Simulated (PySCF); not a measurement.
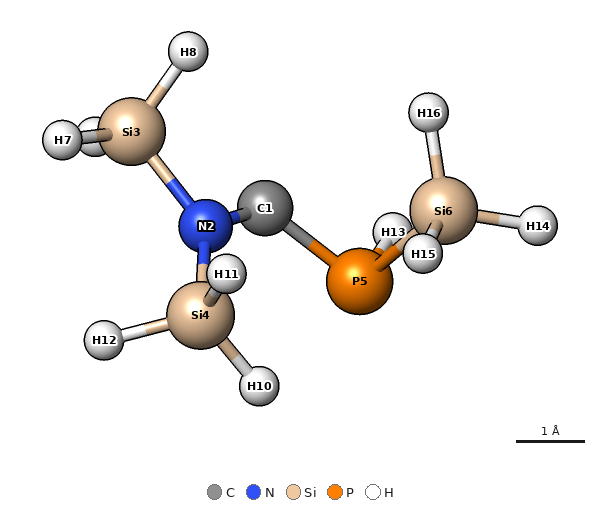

Fig. 1: The structure as given in the input (ball-and-stick view, seen at a tilt; atoms are numbered from 1 in the order of the input). Bond lengths as drawn: C–N 1.31 Å, C–P 1.78 Å, H–P 1.41 Å, H–Si 1.44 to 1.47 Å, N–Si 1.78 Å and P–Si 2.23 Å.

# Geometry relaxation, with input and output: CH₁₀NPSi₃

CH₁₀NPSi₃, computed with PBE0-D3(BJ)/def2-SVP geometry optimisation, gas phase (PySCF 2.14.0).

Input file
```
{"job": {"xc": "PBE0", "basis": "def2-SVP", "d3": "d3bj", "grid": 2, "kind": "geom", "shake": 0.01}, "charge": 0, "multiplicity": 1}
C     -0.775333     0.650650     0.469215
N     -0.798638    -0.244965    -0.490297
Si    -2.055739    -1.335731     0.153814
Si     0.171146    -0.404934    -1.976256
P      0.351234     2.031623     0.381458
Si     2.003350     0.889015     1.338509
H     -2.159061    -2.440765    -0.794884
H     -1.510888    -1.832415     1.427292
H     -3.272046    -0.563154     0.264798
H      0.760570     0.879590    -2.229694
H      1.097512    -1.474895    -1.704254
H     -0.842028    -0.786000    -2.972900
H     -0.119802     2.629661     1.568843
H      2.848513     1.888014     1.981623
H      2.703781     0.186753     0.252996
H      1.585976    -0.083762     2.351883
```

The first line tells a small driver script what to run in PySCF; the rest is the geometry in Å.

Hardware: 1 CPU thread, shared host.

Launched with:
```bash
OMP_NUM_THREADS=1 python <driver script> task.json out
```

Log
```
step   0  E = -1307.56921065  max force = 0.021129
step   1  E = -1307.57990630  max force = 0.006839
step   2  E = -1307.58088474  max force = 0.003845
step   3  E = -1307.58127393  max force = 0.003477
step   4  E = -1307.58148585  max force = 0.003229
step   5  E = -1307.58170759  max force = 0.001519
step   6  E = -1307.58180415  max force = 0.001364
step   7  E = -1307.58190972  max force = 0.001264
step   8  E = -1307.58199269  max force = 0.001290
step   9  E = -1307.58213641  max force = 0.001777
step  10  E = -1307.58229090  max force = 0.001372
step  11  E = -1307.58240274  max force = 0.001237
step  12  E = -1307.58247965  max force = 0.000627
step  13  E = -1307.58250065  max force = 0.000419
step  14  E = -1307.58250762  max force = 0.000294
optimisation converged
```

Trajectory as extended XYZ (Å, eV, eV/Å), 14 of the 15 frames kept, from step=0 to step=14
```
16
Properties=species:S:1:pos:R:3:forces:R:3 step=0 energy=-35580.77054
C    -0.7753    0.6506    0.4692   -0.8543   0.1643   0.5686
N    -0.7986   -0.2450   -0.4903    0.1699  -0.3012  -0.2560
Si   -2.0557   -1.3357    0.1538    0.8668   0.4180   0.4553
Si    0.1711   -0.4049   -1.9763   -1.0865  -0.3436   0.1563
P     0.3512    2.0316    0.3815    0.1371   0.7355  -0.3498
Si    2.0034    0.8890    1.3385   -0.0681   0.0864  -0.0983
H    -2.1591   -2.4408   -0.7949   -0.2507  -0.6983  -0.5374
H    -1.5109   -1.8324    1.4273   -0.1570  -0.3188   0.2703
H    -3.2721   -0.5632    0.2648   -0.8122   0.1828   0.0346
H     0.7606    0.8796   -2.2297    0.5818   0.8515  -0.2828
H     1.0975   -1.4749   -1.7043    0.8106  -0.6665  -0.0886
H    -0.8420   -0.7860   -2.9729   -0.0192  -0.1328  -0.4879
H    -0.1198    2.6297    1.5688    0.1168   0.2137   0.3558
H     2.8485    1.8880    1.9816    0.5349   0.4042   0.2442
H     2.7038    0.1867    0.2530    0.2813  -0.2208  -0.2962
H     1.5860   -0.0838    2.3519   -0.2511  -0.3745   0.3119
16
Properties=species:S:1:pos:R:3:forces:R:3 step=1 energy=-35581.06158
C    -0.8280    0.6801    0.5195   -0.3517  -0.0553  -0.0563
N    -0.8370   -0.2387   -0.4454    0.1559  -0.0838   0.0819
Si   -2.1121   -1.3615    0.1481    0.1984   0.1353   0.1313
Si    0.1571   -0.4313   -1.9418   -0.3093  -0.0798   0.0555
P     0.3368    2.0772    0.4171   -0.0608   0.1992  -0.0012
Si    2.0703    0.9566    1.3139    0.0451  -0.0208  -0.0202
H    -2.2149   -2.4794   -0.8451   -0.0128  -0.0563  -0.1075
H    -1.6826   -1.9394    1.4463   -0.0301  -0.0444   0.0179
H    -3.4004   -0.6430    0.2335   -0.1330   0.0214  -0.0281
H     0.8016    0.8677   -2.2183    0.1266   0.1649  -0.0413
H     1.1487   -1.5079   -1.7224    0.1655  -0.1132   0.0043
H    -0.7826   -0.8231   -3.0272    0.0174  -0.0053  -0.0539
H    -0.0583    2.6767    1.6513    0.0984  -0.0256   0.0006
H     2.9861    1.9490    1.9364    0.0855   0.0652   0.0146
H     2.7649    0.2329    0.2107    0.0348  -0.0365  -0.0340
H     1.6389   -0.0271    2.3455   -0.0297  -0.0650   0.0364
16
Properties=species:S:1:pos:R:3:forces:R:3 step=2 energy=-35581.08821
C    -0.8966    0.6916    0.5772   -0.1977   0.1707  -0.0824
N    -0.8562   -0.2360   -0.3784    0.1130  -0.1610   0.0452
Si   -2.1635   -1.3593    0.1333    0.0782   0.0315   0.0156
Si    0.2212   -0.4353   -1.8166   -0.1195  -0.0643  -0.0572
P     0.2579    2.1056    0.4668   -0.0327  -0.0272   0.1259
Si    2.0680    0.9625    1.1833    0.0890   0.0713   0.0118
H    -2.1948   -2.4681   -0.8834   -0.0077   0.0049  -0.0221
H    -1.8311   -1.9558    1.4527   -0.0115   0.0075  -0.0002
H    -3.4664   -0.6493    0.1285   -0.0185  -0.0082  -0.0149
H     0.8924    0.8683   -2.0591    0.0031   0.0078  -0.0230
H     1.2111   -1.5134   -1.5409    0.0162  -0.0006  -0.0020
H    -0.6430   -0.8287   -2.9645    0.0100   0.0072  -0.0103
H    -0.0439    2.6523    1.7490    0.0359  -0.0130  -0.0042
H     3.0304    1.9377    1.7744    0.0304  -0.0088  -0.0041
H     2.6828    0.2900   -0.0010    0.0210  -0.0062   0.0300
H     1.7201   -0.0734    2.2008   -0.0092  -0.0116  -0.0081
16
Properties=species:S:1:pos:R:3:forces:R:3 step=3 energy=-35581.09880
C    -0.9244    0.7125    0.5515    0.0327   0.0989  -0.0471
N    -0.8602   -0.2299   -0.3919    0.0881   0.0234   0.0711
Si   -2.1625   -1.3475    0.1348   -0.0844   0.0221  -0.0618
Si    0.2044   -0.4527   -1.8380    0.0673  -0.0001   0.0036
P     0.2584    2.1146    0.5004   -0.0232  -0.1788   0.0297
Si    2.0855    0.9728    1.2023    0.0314   0.0333  -0.0459
H    -2.1811   -2.4664   -0.8761    0.0044   0.0153   0.0314
H    -1.8436   -1.9298    1.4643    0.0047   0.0130  -0.0114
H    -3.4756   -0.6496    0.1046    0.0425  -0.0321  -0.0001
H     0.8659    0.8537   -2.1216   -0.0410  -0.0550   0.0224
H     1.2163   -1.5145   -1.5514   -0.0500   0.0551  -0.0128
H    -0.6592   -0.8794   -2.9755   -0.0069   0.0141   0.0319
H    -0.0370    2.6305    1.7951   -0.0340  -0.0127   0.0007
H     3.0468    1.9407    1.8147   -0.0378  -0.0250  -0.0186
H     2.7164    0.3232    0.0126    0.0030   0.0039   0.0240
H     1.7387   -0.0891    2.1963    0.0032   0.0248  -0.0172
16
Properties=species:S:1:pos:R:3:forces:R:3 step=4 energy=-35581.10456
C    -0.9389    0.7041    0.5659    0.0677   0.0946  -0.0694
N    -0.8606   -0.2396   -0.3745    0.0380  -0.0011   0.0607
Si   -2.1888   -1.3406    0.1185   -0.0561  -0.0039  -0.0476
Si    0.2174   -0.4698   -1.8076    0.0256   0.0210   0.0064
P     0.2395    2.1055    0.5323   -0.0328  -0.1660   0.0529
Si    2.1073    0.9931    1.1731    0.0047   0.0316  -0.0346
H    -2.1942   -2.4588   -0.8918    0.0029  -0.0003   0.0187
H    -1.9089   -1.9254    1.4547    0.0039   0.0068   0.0026
H    -3.4930   -0.6325    0.0551    0.0125  -0.0076  -0.0013
H     0.8886    0.8309   -2.0814   -0.0218  -0.0142   0.0041
H     1.2173   -1.5373   -1.5152   -0.0163   0.0197  -0.0012
H    -0.6416   -0.8846   -2.9514   -0.0113   0.0022   0.0106
H    -0.0495    2.5880    1.8410   -0.0046   0.0114  -0.0078
H     3.0549    1.9698    1.7884   -0.0176  -0.0013  -0.0001
H     2.7372    0.3811   -0.0354    0.0032   0.0009   0.0060
H     1.8020   -0.0951    2.1503    0.0018   0.0063   0.0001
16
Properties=species:S:1:pos:R:3:forces:R:3 step=5 energy=-35581.11060
C    -0.9556    0.6890    0.5847    0.0781   0.0671  -0.0167
N    -0.8655   -0.2613   -0.3462   -0.0556  -0.0543   0.0065
Si   -2.2361   -1.3364    0.0852   -0.0025  -0.0348  -0.0237
Si    0.2243   -0.4939   -1.7659   -0.0186   0.0286  -0.0060
P     0.2271    2.0738    0.5788   -0.0385  -0.0714   0.0499
Si    2.1550    1.0273    1.1436   -0.0189  -0.0011  -0.0147
H    -2.2176   -2.4567   -0.9209    0.0055  -0.0050   0.0052
H    -2.0240   -1.9232    1.4325   -0.0012   0.0103   0.0130
H    -3.5240   -0.6102   -0.0360   -0.0132   0.0280  -0.0005
H     0.8963    0.8053   -2.0301    0.0059   0.0269  -0.0117
H     1.2169   -1.5634   -1.4722    0.0297  -0.0203   0.0058
H    -0.6359   -0.8968   -2.9119   -0.0006  -0.0153  -0.0144
H    -0.0510    2.5271    1.8992    0.0209   0.0307  -0.0091
H     3.0688    2.0330    1.7590    0.0025   0.0226   0.0183
H     2.7922    0.4647   -0.0839   -0.0008   0.0002  -0.0139
H     1.9177   -0.0895    2.1062    0.0072  -0.0121   0.0120
16
Properties=species:S:1:pos:R:3:forces:R:3 step=6 energy=-35581.11323
C    -0.9628    0.6737    0.5964    0.0701   0.0309   0.0038
N    -0.8701   -0.2793   -0.3318   -0.0678  -0.0387  -0.0251
Si   -2.2669   -1.3337    0.0654    0.0073  -0.0198   0.0067
Si    0.2278   -0.5099   -1.7452   -0.0208   0.0269   0.0009
P     0.2196    2.0497    0.6125   -0.0294  -0.0312   0.0247
Si    2.1831    1.0473    1.1280   -0.0061  -0.0118  -0.0028
H    -2.2390   -2.4597   -0.9330    0.0040  -0.0056  -0.0023
H    -2.0978   -1.9131    1.4220   -0.0073   0.0051   0.0081
H    -3.5388   -0.5857   -0.0919   -0.0129   0.0200  -0.0025
H     0.8925    0.7937   -2.0074    0.0068   0.0250  -0.0118
H     1.2262   -1.5739   -1.4493    0.0289  -0.0144   0.0065
H    -0.6274   -0.9160   -2.8944    0.0060  -0.0183  -0.0105
H    -0.0466    2.4887    1.9395    0.0122   0.0232  -0.0081
H     3.0704    2.0736    1.7492    0.0040   0.0159   0.0165
H     2.8232    0.5241   -0.1153   -0.0028   0.0030  -0.0102
H     1.9952   -0.0906    2.0773    0.0077  -0.0103   0.0063
16
Properties=species:S:1:pos:R:3:forces:R:3 step=8 energy=-35581.11836
C    -0.9746    0.6379    0.6189    0.0002  -0.0663   0.0423
N    -0.8925   -0.3179   -0.3090   -0.0351   0.0213  -0.0606
Si   -2.3422   -1.3223    0.0266    0.0104   0.0425   0.0271
Si    0.2361   -0.5378   -1.6998    0.0081  -0.0110   0.0169
P     0.2118    1.9870    0.6882    0.0118   0.0404  -0.0324
Si    2.2459    1.0787    1.0904    0.0231  -0.0029   0.0176
H    -2.2973   -2.4722   -0.9420   -0.0039   0.0013  -0.0078
H    -2.2752   -1.8666    1.4067   -0.0040  -0.0075  -0.0072
H    -3.5719   -0.5246   -0.2185    0.0007  -0.0148  -0.0006
H     0.8372    0.7942   -1.9855   -0.0078  -0.0042   0.0005
H     1.2897   -1.5398   -1.3668    0.0011   0.0221   0.0050
H    -0.5757   -1.0174   -2.8532    0.0074  -0.0108   0.0104
H    -0.0300    2.3984    2.0271   -0.0079  -0.0049   0.0002
H     3.0658    2.1351    1.7573    0.0008  -0.0129  -0.0034
H     2.8887    0.6781   -0.1967    0.0008   0.0083   0.0036
H     2.1726   -0.1218    1.9783   -0.0057  -0.0004  -0.0117
16
Properties=species:S:1:pos:R:3:forces:R:3 step=9 energy=-35581.12227
C    -0.9820    0.6132    0.6336   -0.0438  -0.0914   0.0437
N    -0.9156   -0.3382   -0.3011    0.0088   0.0459  -0.0365
Si   -2.3972   -1.3045    0.0029   -0.0032   0.0585   0.0092
Si    0.2473   -0.5546   -1.6626    0.0243  -0.0275   0.0166
P     0.2098    1.9430    0.7401    0.0264   0.0557  -0.0533
Si    2.2860    1.0931    1.0553    0.0245   0.0042   0.0217
H    -2.3500   -2.4713   -0.9448   -0.0099   0.0060  -0.0072
H    -2.3955   -1.8231    1.3943    0.0066  -0.0153  -0.0113
H    -3.5964   -0.4770   -0.2962    0.0080  -0.0280   0.0048
H     0.7682    0.8020   -1.9945   -0.0096  -0.0200   0.0039
H     1.3619   -1.4666   -1.2684   -0.0189   0.0360   0.0065
H    -0.5046   -1.1391   -2.8085    0.0025  -0.0006   0.0185
H    -0.0169    2.3244    2.0894   -0.0070  -0.0150   0.0052
H     3.0619    2.1405    1.7879   -0.0017  -0.0215  -0.0141
H     2.9267    0.8150   -0.2647    0.0072   0.0088   0.0093
H     2.2849   -0.1679    1.8594   -0.0143   0.0042  -0.0170
16
Properties=species:S:1:pos:R:3:forces:R:3 step=10 energy=-35581.12647
C    -0.9896    0.5923    0.6498   -0.0706  -0.0674   0.0287
N    -0.9402   -0.3501   -0.2957    0.0554   0.0513   0.0198
Si   -2.4467   -1.2839   -0.0188   -0.0184   0.0434  -0.0162
Si    0.2630   -0.5682   -1.6194    0.0258  -0.0201   0.0034
P     0.2077    1.9085    0.7833    0.0243   0.0294  -0.0644
Si    2.3155    1.1023    1.0134    0.0193   0.0074   0.0173
H    -2.4060   -2.4567   -0.9591   -0.0116   0.0120  -0.0050
H    -2.4925   -1.7931    1.3750    0.0165  -0.0164  -0.0091
H    -3.6212   -0.4322   -0.3498    0.0123  -0.0264   0.0106
H     0.6962    0.8025   -2.0172   -0.0060  -0.0296  -0.0006
H     1.4333   -1.3652   -1.1441   -0.0324   0.0331   0.0077
H    -0.4102   -1.2760   -2.7440   -0.0029   0.0072   0.0161
H     0.0011    2.2562    2.1440   -0.0062  -0.0206   0.0082
H     3.0614    2.1146    1.8229   -0.0038  -0.0185  -0.0159
H     2.9492    0.9566   -0.3308    0.0139   0.0068   0.0126
H     2.3676   -0.2188    1.7125   -0.0158   0.0084  -0.0130
16
Properties=species:S:1:pos:R:3:forces:R:3 step=11 energy=-35581.12951
C    -0.9944    0.5884    0.6557   -0.0635  -0.0115   0.0135
N    -0.9525   -0.3469   -0.2969    0.0636   0.0263   0.0398
Si   -2.4637   -1.2732   -0.0261   -0.0263   0.0113  -0.0292
Si    0.2722   -0.5686   -1.5982    0.0159  -0.0148  -0.0076
P     0.2074    1.9028    0.7873    0.0151   0.0013  -0.0408
Si    2.3210    1.0982    0.9941    0.0037   0.0086   0.0027
H    -2.4364   -2.4333   -0.9824   -0.0084   0.0104  -0.0020
H    -2.5072   -1.8022    1.3603    0.0176  -0.0112  -0.0030
H    -3.6359   -0.4136   -0.3413    0.0096  -0.0100   0.0118
H     0.6540    0.8002   -2.0507   -0.0030  -0.0189  -0.0037
H     1.4681   -1.2848   -1.0657   -0.0210   0.0128   0.0019
H    -0.3495   -1.3574   -2.6974   -0.0059   0.0069   0.0070
H     0.0096    2.2388    2.1521    0.0034  -0.0152   0.0078
H     3.0606    2.0785    1.8464   -0.0064  -0.0056  -0.0057
H     2.9614    1.0125   -0.3520    0.0140   0.0036   0.0108
H     2.3738   -0.2505    1.6371   -0.0086   0.0061  -0.0032
16
Properties=species:S:1:pos:R:3:forces:R:3 step=12 energy=-35581.13161
C    -0.9936    0.5917    0.6529   -0.0189   0.0322  -0.0081
N    -0.9484   -0.3406   -0.3017    0.0244   0.0103   0.0234
Si   -2.4553   -1.2716   -0.0235   -0.0201  -0.0187  -0.0191
Si    0.2724   -0.5682   -1.6051    0.0063  -0.0091  -0.0014
P     0.2074    1.9156    0.7673   -0.0002  -0.0232   0.0016
Si    2.3131    1.0955    1.0028   -0.0130   0.0050  -0.0166
H    -2.4503   -2.4059   -1.0106   -0.0037   0.0025   0.0001
H    -2.4634   -1.8399    1.3481    0.0095  -0.0046   0.0024
H    -3.6361   -0.4096   -0.2896    0.0017   0.0074   0.0078
H     0.6547    0.7938   -2.0738   -0.0017   0.0034  -0.0031
H     1.4660   -1.2760   -1.0617    0.0096  -0.0070  -0.0003
H    -0.3516   -1.3686   -2.6935   -0.0039   0.0010  -0.0012
H     0.0075    2.2541    2.1318    0.0091   0.0001   0.0028
H     3.0520    2.0697    1.8610   -0.0067   0.0060   0.0076
H     2.9750    1.0002   -0.3320    0.0071  -0.0007   0.0026
H     2.3392   -0.2514    1.6497    0.0003  -0.0046   0.0016
16
Properties=species:S:1:pos:R:3:forces:R:3 step=13 energy=-35581.13218
C    -0.9975    0.5895    0.6542    0.0159   0.0216  -0.0140
N    -0.9490   -0.3435   -0.2994   -0.0073  -0.0014   0.0061
Si   -2.4632   -1.2665   -0.0307   -0.0100  -0.0196  -0.0094
Si    0.2766   -0.5769   -1.5971    0.0013   0.0014   0.0048
P     0.2055    1.9105    0.7722   -0.0109  -0.0100   0.0158
Si    2.3171    1.1027    0.9974   -0.0084  -0.0085  -0.0083
H    -2.4719   -2.3875   -1.0325   -0.0003   0.0003  -0.0002
H    -2.4680   -1.8535    1.3333    0.0037  -0.0014   0.0024
H    -3.6384   -0.3922   -0.2798   -0.0007   0.0077   0.0053
H     0.6492    0.7817   -2.0827    0.0021   0.0064  -0.0024
H     1.4749   -1.2681   -1.0425    0.0083  -0.0067  -0.0016
H    -0.3405   -1.3948   -2.6761   -0.0001  -0.0020  -0.0032
H     0.0119    2.2373    2.1403    0.0058   0.0111  -0.0026
H     3.0413    2.0694    1.8762   -0.0044   0.0063   0.0079
H     2.9903    1.0350   -0.3334   -0.0005  -0.0026  -0.0035
H     2.3502   -0.2542    1.6228    0.0054  -0.0027   0.0026
16
Properties=species:S:1:pos:R:3:forces:R:3 step=14 energy=-35581.13237
C    -0.9973    0.5985    0.6481    0.0128   0.0136  -0.0062
N    -0.9454   -0.3377   -0.3021   -0.0151  -0.0046  -0.0072
Si   -2.4530   -1.2711   -0.0263    0.0039  -0.0058  -0.0006
Si    0.2764   -0.5716   -1.6044   -0.0031  -0.0024   0.0053
P     0.2064    1.9212    0.7572   -0.0061  -0.0115   0.0126
Si    2.3072    1.0947    1.0056   -0.0001   0.0005  -0.0040
H    -2.4675   -2.3841   -1.0367    0.0023   0.0001   0.0000
H    -2.4367   -1.8697    1.3329   -0.0015   0.0008   0.0013
H    -3.6346   -0.4000   -0.2533   -0.0017   0.0038   0.0026
H     0.6563    0.7868   -2.0850    0.0021   0.0058   0.0011
H     1.4717   -1.2752   -1.0583    0.0038  -0.0038  -0.0013
H    -0.3508   -1.3794   -2.6854    0.0020  -0.0024  -0.0028
H     0.0104    2.2612    2.1221    0.0001   0.0067  -0.0038
H     3.0337    2.0676    1.8759   -0.0008   0.0018   0.0044
H     2.9888    1.0007   -0.3194   -0.0011   0.0002   0.0000
H     2.3229   -0.2531    1.6512    0.0025  -0.0027  -0.0012
```

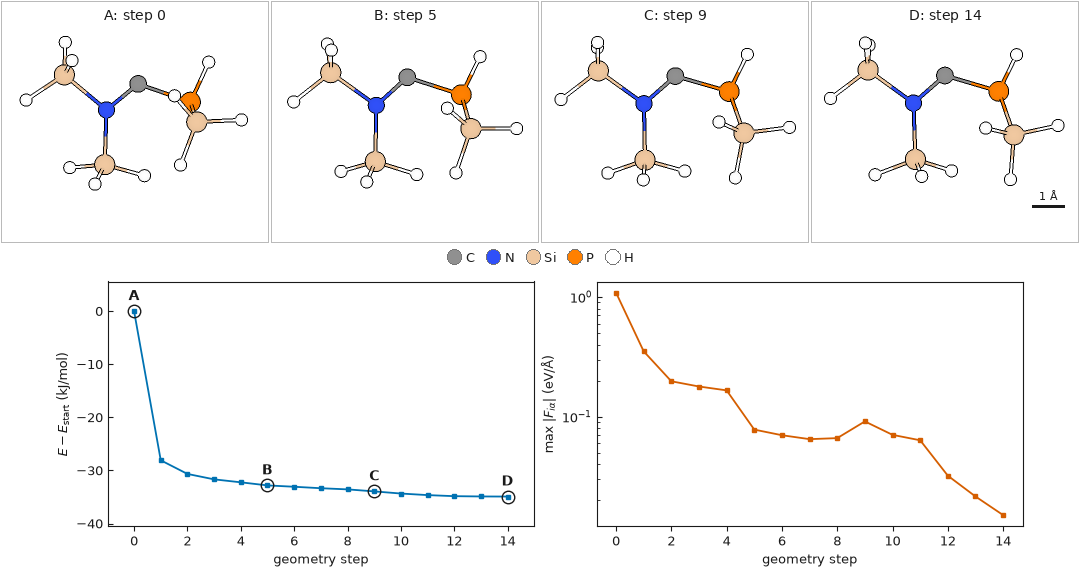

Fig. 2: Frames of the relaxation (ball-and-stick view, seen at a tilt) above the curves, on which the letters mark them (steps are counted from 0).

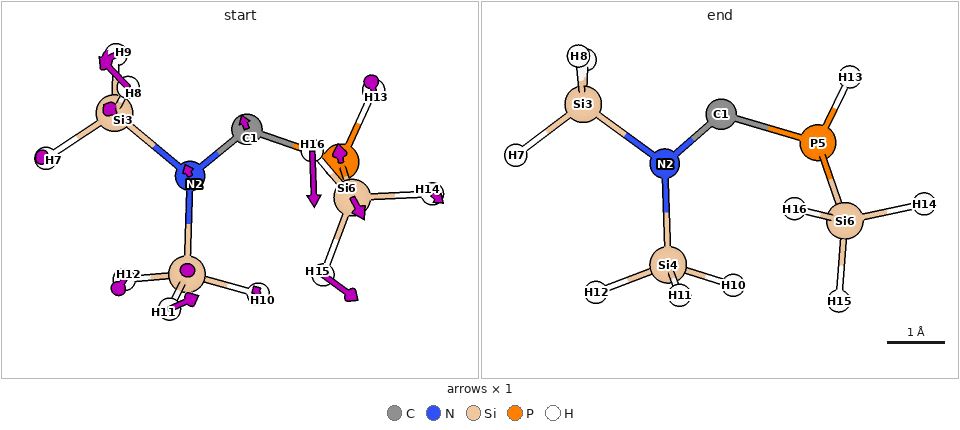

Fig. 3: Before (left) and after (right) the relaxation, at one scale (ball-and-stick view, seen at a tilt). The pink arrows give the displacements, at true length. The largest moves after the best rigid fit, 1.03 Å, are those of H15 and H16. Largest moves by element: H 1.03 Å, Si 0.50 Å, P 0.41 Å, C 0.29 Å, N 0.26 Å. Among the contacts that change: Si4–H10 1.436 → 1.490 Å, P5–Si6 2.225 → 2.271 Å, Si3–H7 1.460 → 1.503 Å, Si3–H9 1.445 → 1.485 Å. Among the angles that change: C1–P5–Si6 92.9° → 111.1°, N2–Si4–H12 102.3° → 108.1°, H10–Si4–H11 115.7° → 110.1°. The energy falls by 34.9 kJ/mol in 14 geometry steps. Largest force component: 1.1 eV/Å at the start, 0.015 eV/Å at the end. (Atoms are counted from 1 in the order of the input.)

Key numbers

```csv
quantity,value
outcome,converged
total energy,−1307.582508 hartree
dipole moment,1.97 D
point group,C1
wall time,3.8 min
peak memory,0.76 GiB
```

Hardware: one thread of Arm Neoverse V1. The machine was shared with other jobs.
